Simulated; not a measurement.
# A Ge vacancy in chalcopyrite ZnGeP2, 63 atoms, charge −4, part 2 of 3

PAW. Earlier steps stand in the parts before.

## 4. The band

in.yaml reads:

```yaml
crystal:
  lattice:
    - [10.848265, -0.000089, -0.000031]
    - [-0.000089, 10.848265, -0.000031]
    - [-0.000030, -0.000030, 10.708528]
  atoms:
    - { symbol: Zn, position: [0.000294, 0.000554, 0.999977] }
    - { symbol: Zn, position: [0.999690, 0.501090, 0.993876] }
    - { symbol: Zn, position: [0.500531, 0.998559, 0.005042] }
    - { symbol: Zn, position: [0.499559, 0.499624, 0.999553] }
    - { symbol: Zn, position: [0.001957, 0.251502, 0.252105] }
    - { symbol: Zn, position: [0.001434, 0.749729, 0.249644] }
    - { symbol: Zn, position: [0.511829, 0.262842, 0.261722] }
    - { symbol: Zn, position: [0.491685, 0.738557, 0.259503] }
    - { symbol: Zn, position: [0.251383, 0.000169, 0.749357] }
    - { symbol: Zn, position: [0.259617, 0.490495, 0.741194] }
    - { symbol: Zn, position: [0.748257, 0.997015, 0.748947] }
    - { symbol: Zn, position: [0.735883, 0.506819, 0.736321] }
    - { symbol: Zn, position: [0.258826, 0.262181, 0.509887] }
    - { symbol: Zn, position: [0.256144, 0.744507, 0.492713] }
    - { symbol: Zn, position: [0.741261, 0.256342, 0.491900] }
    - { symbol: Zn, position: [0.738723, 0.736835, 0.505947] }
    - { symbol: Ge, position: [0.000250, 0.000224, 0.501477] }
    - { symbol: Ge, position: [0.000560, 0.500642, 0.498561] }
    - { symbol: Ge, position: [0.500841, 0.000219, 0.500462] }
    - { symbol: Ge, position: [0.254220, 0.002657, 0.252876] }
    - { symbol: Ge, position: [0.256627, 0.515265, 0.258448] }
    - { symbol: Ge, position: [0.749148, 0.000698, 0.250980] }
    - { symbol: Ge, position: [0.749384, 0.491388, 0.252911] }
    - { symbol: Ge, position: [0.253892, 0.253100, 0.003452] }
    - { symbol: Ge, position: [0.251387, 0.749435, 0.997681] }
    - { symbol: Ge, position: [0.750438, 0.251666, 0.998075] }
    - { symbol: Ge, position: [0.748472, 0.748979, 0.998994] }
    - { symbol: Ge, position: [0.000885, 0.252469, 0.748063] }
    - { symbol: Ge, position: [0.998428, 0.748082, 0.747233] }
    - { symbol: Ge, position: [0.490482, 0.252238, 0.745934] }
    - { symbol: Ge, position: [0.510172, 0.741148, 0.739090] }
    - { symbol: P, position: [0.127643, 0.125078, 0.125819] }
    - { symbol: P, position: [0.124438, 0.624958, 0.120448] }
    - { symbol: P, position: [0.625606, 0.128398, 0.126964] }
    - { symbol: P, position: [0.627499, 0.622871, 0.126787] }
    - { symbol: P, position: [0.126234, 0.127657, 0.622977] }
    - { symbol: P, position: [0.126121, 0.623606, 0.624715] }
    - { symbol: P, position: [0.623170, 0.126013, 0.626056] }
    - { symbol: P, position: [0.597024, 0.603174, 0.599428] }
    - { symbol: P, position: [0.374542, 0.378549, 0.131636] }
    - { symbol: P, position: [0.374581, 0.871624, 0.128294] }
    - { symbol: P, position: [0.878204, 0.374349, 0.121115] }
    - { symbol: P, position: [0.873050, 0.874874, 0.124639] }
    - { symbol: P, position: [0.377800, 0.129380, 0.377436] }
    - { symbol: P, position: [0.388455, 0.606689, 0.395603] }
    - { symbol: P, position: [0.874161, 0.124894, 0.376645] }
    - { symbol: P, position: [0.874512, 0.623712, 0.372938] }
    - { symbol: P, position: [0.128776, 0.378908, 0.374351] }
    - { symbol: P, position: [0.126217, 0.877331, 0.375121] }
    - { symbol: P, position: [0.618341, 0.400521, 0.390986] }
    - { symbol: P, position: [0.623575, 0.873404, 0.373831] }
    - { symbol: P, position: [0.128167, 0.374204, 0.873090] }
    - { symbol: P, position: [0.123541, 0.873341, 0.872542] }
    - { symbol: P, position: [0.623184, 0.372089, 0.871304] }
    - { symbol: P, position: [0.621526, 0.872697, 0.875317] }
    - { symbol: P, position: [0.399704, 0.388288, 0.612995] }
    - { symbol: P, position: [0.377102, 0.873333, 0.624939] }
    - { symbol: P, position: [0.873391, 0.375178, 0.622571] }
    - { symbol: P, position: [0.871751, 0.869923, 0.619910] }
    - { symbol: P, position: [0.374746, 0.123291, 0.879623] }
    - { symbol: P, position: [0.375974, 0.626120, 0.870311] }
    - { symbol: P, position: [0.874892, 0.125467, 0.872185] }
    - { symbol: P, position: [0.869279, 0.622909, 0.868691] }
  symmetry: { detect: false }
kpoints:
  mp_grid: { grid: [1, 1, 1], shift: [0.25, 0.25, 0.25] }
hamiltonian:
  xc: pbesol
total_charge: -4
scf:
  occupations: { method: fermi_dirac, width: 0.01 }
neb:
  images: 5
  f_tol: 0.06
  max_iterations: 90
  relax_end_points: true
  final_atoms:
    - { symbol: Zn, position: [0.000294, 0.000554, 0.999977] }
    - { symbol: Zn, position: [0.999690, 0.501090, 0.993876] }
    - { symbol: Zn, position: [0.500531, 0.998559, 0.005042] }
    - { symbol: Zn, position: [0.499559, 0.499624, 0.999553] }
    - { symbol: Zn, position: [0.001957, 0.251502, 0.252105] }
    - { symbol: Zn, position: [0.001434, 0.749729, 0.249644] }
    - { symbol: Zn, position: [0.511829, 0.262842, 0.261722] }
    - { symbol: Zn, position: [0.491685, 0.738557, 0.259503] }
    - { symbol: Zn, position: [0.251383, 0.000169, 0.749357] }
    - { symbol: Zn, position: [0.259617, 0.490495, 0.741194] }
    - { symbol: Zn, position: [0.748257, 0.997015, 0.748947] }
    - { symbol: Zn, position: [0.735883, 0.506819, 0.736321] }
    - { symbol: Zn, position: [0.258826, 0.262181, 0.509887] }
    - { symbol: Zn, position: [0.256144, 0.744507, 0.492713] }
    - { symbol: Zn, position: [0.741261, 0.256342, 0.491900] }
    - { symbol: Zn, position: [0.738723, 0.736835, 0.505947] }
    - { symbol: Ge, position: [0.000250, 0.000224, 0.501477] }
    - { symbol: Ge, position: [0.000560, 0.500642, 0.498561] }
    - { symbol: Ge, position: [0.500841, 0.000219, 0.500462] }
    - { symbol: Ge, position: [0.254220, 0.002657, 0.252876] }
    - { symbol: Ge, position: [0.256627, 0.515265, 0.258448] }
    - { symbol: Ge, position: [0.749148, 0.000698, 0.250980] }
    - { symbol: Ge, position: [0.749384, 0.491388, 0.252911] }
    - { symbol: Ge, position: [0.253892, 0.253100, 0.003452] }
    - { symbol: Ge, position: [0.251387, 0.749435, 0.997681] }
    - { symbol: Ge, position: [0.750438, 0.251666, 0.998075] }
    - { symbol: Ge, position: [0.748472, 0.748979, 0.998994] }
    - { symbol: Ge, position: [0.000885, 0.252469, 0.748063] }
    - { symbol: Ge, position: [0.998428, 0.748082, 0.747233] }
    - { symbol: Ge, position: [0.490482, 0.252238, 0.745934] }
    - { symbol: Ge, position: [0.500000, 0.500000, 0.500000] }
    - { symbol: P, position: [0.127643, 0.125078, 0.125819] }
    - { symbol: P, position: [0.124438, 0.624958, 0.120448] }
    - { symbol: P, position: [0.625606, 0.128398, 0.126964] }
    - { symbol: P, position: [0.627499, 0.622871, 0.126787] }
    - { symbol: P, position: [0.126234, 0.127657, 0.622977] }
    - { symbol: P, position: [0.126121, 0.623606, 0.624715] }
    - { symbol: P, position: [0.623170, 0.126013, 0.626056] }
    - { symbol: P, position: [0.597024, 0.603174, 0.599428] }
    - { symbol: P, position: [0.374542, 0.378549, 0.131636] }
    - { symbol: P, position: [0.374581, 0.871624, 0.128294] }
    - { symbol: P, position: [0.878204, 0.374349, 0.121115] }
    - { symbol: P, position: [0.873050, 0.874874, 0.124639] }
    - { symbol: P, position: [0.377800, 0.129380, 0.377436] }
    - { symbol: P, position: [0.388455, 0.606689, 0.395603] }
    - { symbol: P, position: [0.874161, 0.124894, 0.376645] }
    - { symbol: P, position: [0.874512, 0.623712, 0.372938] }
    - { symbol: P, position: [0.128776, 0.378908, 0.374351] }
    - { symbol: P, position: [0.126217, 0.877331, 0.375121] }
    - { symbol: P, position: [0.618341, 0.400521, 0.390986] }
    - { symbol: P, position: [0.623575, 0.873404, 0.373831] }
    - { symbol: P, position: [0.128167, 0.374204, 0.873090] }
    - { symbol: P, position: [0.123541, 0.873341, 0.872542] }
    - { symbol: P, position: [0.623184, 0.372089, 0.871304] }
    - { symbol: P, position: [0.621526, 0.872697, 0.875317] }
    - { symbol: P, position: [0.399704, 0.388288, 0.612995] }
    - { symbol: P, position: [0.377102, 0.873333, 0.624939] }
    - { symbol: P, position: [0.873391, 0.375178, 0.622571] }
    - { symbol: P, position: [0.871751, 0.869923, 0.619910] }
    - { symbol: P, position: [0.374746, 0.123291, 0.879623] }
    - { symbol: P, position: [0.375974, 0.626120, 0.870311] }
    - { symbol: P, position: [0.874892, 0.125467, 0.872185] }
    - { symbol: P, position: [0.869279, 0.622909, 0.868691] }
```

Run with:

```bash
dft run in.yaml --threads 8 --pin off --max-ram 118750MiB --runs-dir r --events-out ev --progress --plain --backend cuda --devices 0, --max-vram 170GiB
```

What it wrote:

```text
Pseudopotentials: kind: paw
Functional definition: PBEsol
  exchange = pbesol_x
  correlation = pbesol_c
parallel-image band execution: 3 concurrent image workers
NEB image 0
Crystal: 63 atoms, lattice volume = 1260.232 Å³
Basis set: ecut = 420 eV, 24611 PW (Γ), exchange–correlation on 150×150×144 points (8 copies of the dense FFT grid, shifted against one another)
Bands: 346, of which v1, the nominal top of the filled ones, is band 283 counted from 1 (282 counted from 0)
Symmetry: 1 space group operations
k-points: 1
Non-local potential: Zn, projectors of the file, l = 0: 2, l = 1: 2, l = 2: 3, l = 3: 1
Non-local potential: Ge, projectors of the file, l = 0: 2, l = 1: 2, l = 2: 3, l = 3: 1
Non-local potential: P, projectors of the file, l = 0: 2, l = 1: 2, l = 2: 2
PAW form: soft (Blöchl's): semilocal exchange-correlation on the pseudo side does not see the compensation charge
PAW frozen core: Zn, regenerated for the run's functional, and the local potential with it (the file was generated under x = pbe(κ = 0.804, μ = 0.2195149727645171), c = pbe(β = 0.06672455060314922))
PAW frozen core: Ge, regenerated for the run's functional, and the local potential with it (the file was generated under x = pbe(κ = 0.804, μ = 0.2195149727645171), c = pbe(β = 0.06672455060314922))
PAW frozen core: P, regenerated for the run's functional, and the local potential with it (the file was generated under x = pbe(κ = 0.804, μ = 0.2195149727645171), c = pbe(β = 0.06672455060314922))
PAW one-centre angular grid: Zn, 590 points (default); XC on 64 Gauss nodes
PAW one-centre angular grid: Ge, 590 points (default); XC on 64 Gauss nodes
PAW one-centre angular grid: P, 110 points (default); XC on 64 Gauss nodes
Initial density: superposition of atomic densities (neutral atoms scaled as one to the charged cell's electrons: chi_scale 0, normalization atom), corrected by the library's trained network
Initial wavefunctions: pseudopotential atomic-orbital guess
Functional: x = pbesol(κ = 0.804, μ = 0.12345679012345678), c = pbesol(β = 0.046)
SCF iter   1: F=—  HF=-139961.893732 eV  |F-HF|=—  |Δ(HF+E_count)|=         —  Δρ=3.26e-2  dr2=1.05e1  ethr=1.77e-3  ⟨swp⟩=8.0  Hψ=1554  notcnv=0  defer=11
preconditioner: auto → Resta (q_TF=auto, 2.388 Å⁻¹)  ε∞=4.4  [insulator: Δε(μ)=1.301 eV  Ē_g=13.488 eV  σ=0.010 eV  W_gap=1.00  n_scr=256 (ndim 8)  ℏωp=24.9 eV  f_vac=0.004  D(μ)=0.00/eV (n_scr^D=0)  ε∞_Penn≈4.4]
SCF iter   2: F=—  HF=-139959.052132 eV  |F-HF|=—  |Δ(HF+E_count)|=    2.84e0  Δρ=8.93e-3  dr2=7.52e-1  ethr=1.77e-3  ⟨swp⟩=2.0  Hψ=575  notcnv=0  defer=59
[... 8 lines of SCF cycles left out ...]
SCF iter  11: F=—  HF=-139958.281274 eV  |F-HF|=—  |Δ(HF+E_count)|=   3.95e-7  Δρ=3.68e-6  dr2=1.12e-7  ethr=1.77e-11  ⟨swp⟩=4.0  Hψ=1092  notcnv=0
SCF iter  12: F=-139958.281274 eV  HF=-139958.281274 eV  |F-HF|=5.30e-8  |Δ(HF+E_count)|=   1.07e-8  Δρ=2.06e-6  dr2=3.69e-8  ethr=1.77e-11  ⟨swp⟩=4.0  Hψ=1082  notcnv=0
SCF 1 converged in 12 iterations: F = -139958.281274 eV  dr2 = 3.69e-8
NSCF: frozen V_eff on 1 k-points
NEB image 6
[... 7 lines left out ...]
NSCF: frozen V_eff on 1 k-points
NEB end point (image 0): max|allowed force component| = 1.785e-2 eV/Å (the criterion of neb.relax_end_points is 1.200e-2)
NEB end point (image 6): max|allowed force component| = 7.343e0 eV/Å (the criterion of neb.relax_end_points is 1.200e-2)
NEB image 0, for its relaxation
[... 2 lines left out ...]
[... from here the SCF cycle lines were not kept, up to the last twenty ...]
[... 1 line left out ...]
NEB image 0, for its relaxation
NEB image 0
[... 1 line left out ...]
NSCF: frozen V_eff on 1 k-points
NEB end point (image 0): relaxed in 9 SCF iterations, 0.000436 eV lower, largest move of an atom 0.003 Å; not tested for a saddle point
NEB image 6, for its relaxation
[... 1 line left out ...]
NEB image 6, for its relaxation
[... 1 line left out ...]
NEB image 6, for its relaxation
[... 1 line left out ...]
NEB image 6, for its relaxation
[... 1 line left out ...]
NEB image 6, for its relaxation
[... 1 line left out ...]
[... 31 lines left out ...]
E sigma→0 (E₀):  -139956.069226 eV
Entropy (-TS):   -0.000000 eV (-0.000 meV/atom)
Fermi energy:    7.761250 eV
--- Per-component energies (eV) ---
  E_band       = -2121.645759
  E_kinetic    = 6054.681797
  E_local      = -71967.998936  (includes V_loc(G=0)·N_el)
  E_nonlocal   = 17206.697214
  E_hartree    = 30799.051835
  E_xc         = -5291.349559
  E_vxc        = -3809.752367  (∫ρ·V_xc dr)
  E_paw        = -76029.747920  (= ΣΔE_a)
  E_vpaw       = -11203.382445  (= ΣTr[D̂ρ^β])
  E_aug_tail   = -0.000897  (compensation charges beyond the density's cutoff)
  E_ewald      = -40755.404557
  E_core_change = 28.001796  (= ΣΔE_core)
  E_smearing   = -0.000000  (= −TS)
  E_closure    = -0.000000  (closes the sum)
  E_deformation_potential = -51.965259  (in the stress; not in F)
  Σ components = -139956.069226   (vs F -139956.069226, Δ=0.00e0)
--- Forces (eV/Å), atoms counted from 1 ---
  atom   1  Zn    -0.00032456     0.00022880     0.00089552
  atom   2  Zn    -0.00167241     0.00135829     0.00114777
[... 4 atoms left out ...]
  atom   7  Zn    -0.00031646    -0.00003338    -0.00045948
  atom   8  Zn     0.00119297     0.00021258    -0.00008445
[... 3 atoms left out ...]
  atom  12  Zn    -0.00139036    -0.00315543    -0.00122363
[... 1 atom left out ...]
  atom  14  Zn    -0.00327249    -0.00149050     0.00037688
[... 8 atoms left out ...]
  atom  23  Ge     0.00162174     0.00097734    -0.00141942
[... 6 atoms left out ...]
  atom  30  Ge     0.00088226    -0.00041089     0.00063444
  atom  31  Ge     0.00783546     0.00228582    -0.00240952
[... 3 atoms left out ...]
  atom  35  P     -0.00351832    -0.00040998     0.00099480
[... 3 atoms left out ...]
  atom  39  P     -0.00583532    -0.00291956    -0.00264842
[... 5 atoms left out ...]
  atom  45  P      0.00040102     0.00176557    -0.00008819
[... 4 atoms left out ...]
  atom  50  P      0.00070410    -0.00001056    -0.00060345
[... 5 atoms left out ...]
  atom  56  P     -0.00057158    -0.00321366     0.00020731
[... 4 atoms left out ...]
  atom  61  P     -0.00190485     0.00172751     0.00336637
  atom  62  P      0.00222649    -0.00176064     0.00143812
[... 1 atom left out ...]
  max |Σ_I F_I| component: 1.93e-5 eV/Å
--- Band table (eV) ---
[... 1 line left out ...]
--- NEB band (7 images, 21 band iterations, 1198 SCF iterations, 71 more in tests of the images' electronic states and relaxations of end points) ---
  forward barrier  = 2.212485 eV
  backward barrier = 2.212666 eV
  lagrangian_above_aufbau_ev (what the smearing adds, to first order; not taken off the barriers): saddle image -0.000000 eV, end points -0.000000 and -0.000000 eV
  climbing image's point = of a kind that is not told: behind the lead the path alone was read, along which the energy falls (a new band under neb.order_check: true reads the order) (curvature along the path: -0.25 eV/Å²)
  energies are F+E_penalty+E_count in eV, relative to image 0
  image     s (Å)  Δ vs image 0  max|band force component| (eV/Å)
      0    0.0000      0.000000                                 —
      1    0.9675      0.745142                          2.195e-2
      2    1.9351      2.055509                          4.380e-2
  *   3    2.9031      2.212485                          7.834e-3
      4    3.7063      1.611958                          6.480e-3
      5    4.5095      0.363705                          4.065e-3
      6    5.3127     -0.000181                                 —
  climbing-image geometry (image 3):
  cell:  # Å, volume = 1260.2315 Å³
    - [10.848265, -8.9e-5, -3.1e-5]
    - [-8.9e-5, 10.848265, -3.1e-5]
    - [-3.0e-5, -3.0e-5, 10.708528]
  atoms:
    - { symbol: Zn, position: [0.0006425495849234133, -0.002127859441189395, 0.9983106423741456] }
    - { symbol: Zn, position: [0.9990315987308087, 0.5054401869326295, 1.0069314950117565] }
[... 4 atoms left out ...]
    - { symbol: Zn, position: [0.5156408715459867, 0.26127484979921184, 0.2582908872580916] }
    - { symbol: Zn, position: [0.4991526671816831, 0.7466037928227496, 0.2548156452959963] }
[... 14 atoms left out ...]
    - { symbol: Ge, position: [0.7408648109382252, 0.49353690378515835, 0.2532689660353625] }
[... 6 atoms left out ...]
    - { symbol: Ge, position: [0.4968865517575943, 0.2513103852405047, 0.750722552033227] }
    - { symbol: Ge, position: [0.46161742275174755, 0.6132979874154838, 0.6200981526750131] }
[... 7 atoms left out ...]
    - { symbol: P, position: [0.662032564249932, 0.6504220788319061, 0.6555197536647525] }
[... 5 atoms left out ...]
    - { symbol: P, position: [0.37398220608120164, 0.6368361293474127, 0.3962027868846035] }
[... 4 atoms left out ...]
    - { symbol: P, position: [0.6086224346748442, 0.4040674718223041, 0.39251033784490635] }
[... 5 atoms left out ...]
    - { symbol: P, position: [0.3833569847131621, 0.38923680134408484, 0.6314676077028839] }
[... 7 atoms left out; the next input holds them all, rounded ...]
```

Wall time 53 s (1 × NVIDIA GB200 with 8 threads of Arm Neoverse-V2, shared host); peak host memory 2.9 GiB.

Images of the final band:

| image | path (Å) | energy (eV) | Ge31: x | y | z (Å) |
| --- | --- | --- | --- | --- | --- |
| 0 | 0.00 | 0.000 | 5.534 | 8.041 | 7.916 |
| 1 | 0.97 | 0.745 | 5.361 | 7.785 | 7.667 |
| 2 | 1.94 | 2.056 | 5.065 | 7.298 | 7.143 |
| 3 | 2.90 | 2.212 | 5.008 | 6.653 | 6.640 |
| 4 | 3.71 | 1.612 | 5.256 | 6.171 | 6.134 |
| 5 | 4.51 | 0.364 | 5.501 | 5.757 | 5.689 |
| 6 | 5.31 | 0.000 | 5.591 | 5.490 | 5.441 |

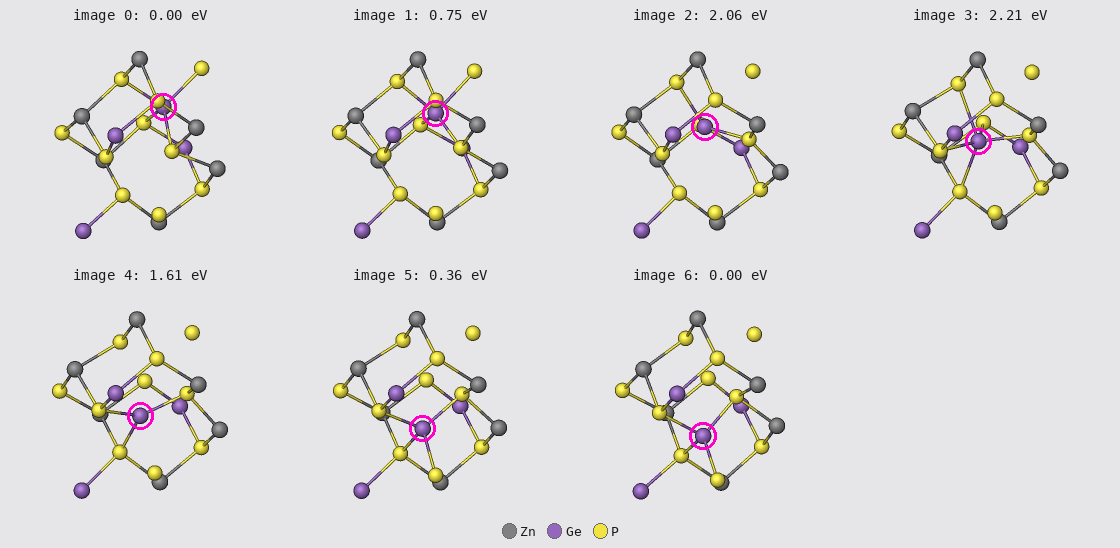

The atoms about the path in each image; Ge31 is ringed.

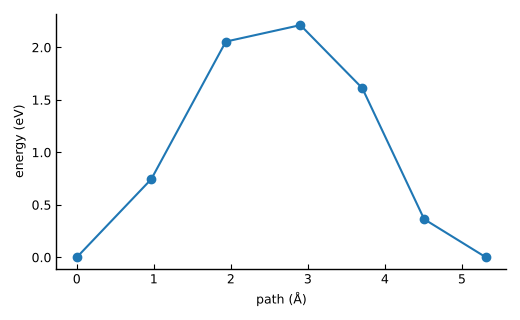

Energy along the path.

At the highest image the nearest atoms to Ge31 are P39 at 2.24 Å, P56 at 2.58 Å, P45 at 2.59 Å, P61 at 2.63 Å, P57 at 2.75 Å.

The barrier read from these images is 2.21 eV, at the single k point (¼, ¼, ¼) in a cell of 63 atoms; the order of the top was left open.

[end of part 2 of 3]
